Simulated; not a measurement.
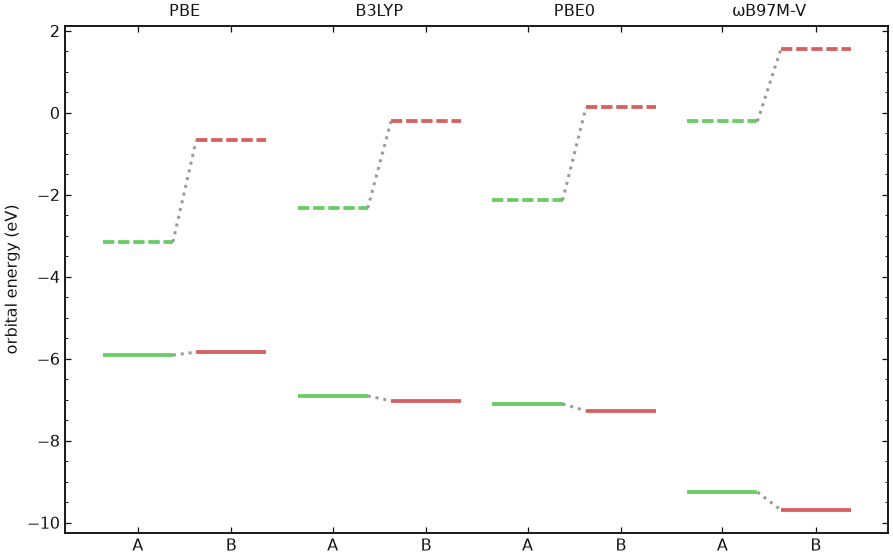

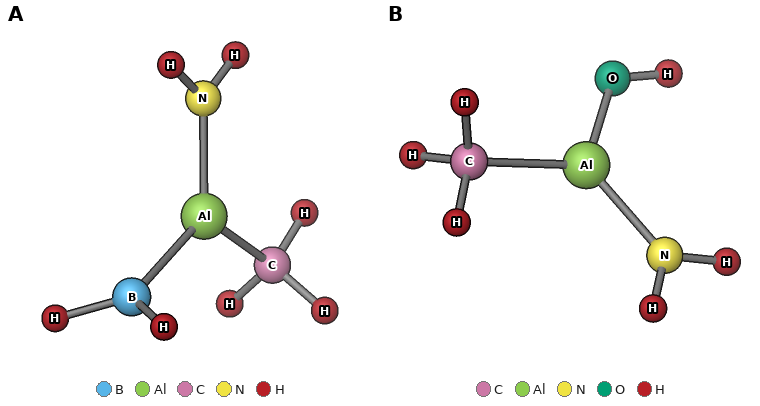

One change: A, CH₇AlBN (SMILES [BH2][Al]([CH3])[NH2]), becomes B, CH₆AlNO (SMILES [CH3][Al]([NH2])[OH]). BH₂ on Al is replaced by OH. HOMO (solid) and LUMO (dashed) computed in def2-TZVPP at PBE0-D4/def2-TZVP geometries, both minima by their frequencies, gas phase. Empty levels above zero depend strongly on the basis.

> What does the change do to HOMO and LUMO?

PBE: the HOMO rises by 0.07 eV, the LUMO rises by 2.49 eV, and the separation goes from 2.76 to 5.18 eV. B3LYP: the HOMO falls by 0.12 eV, the LUMO rises by 2.13 eV, and the separation goes from 4.58 to 6.83 eV. PBE0: the HOMO falls by 0.17 eV, the LUMO rises by 2.26 eV, and the separation goes from 4.97 to 7.41 eV. ωB97M-V: the HOMO falls by 0.44 eV, the LUMO rises by 1.76 eV, and the separation goes from 9.05 to 11.25 eV.

> Do the functionals agree on the effect?

Not on every direction; the HOMO shift lies between −0.44 and 0.07 eV and the LUMO shift between 1.76 and 2.49 eV, while the separations themselves differ by up to 6.3 eV between functionals.
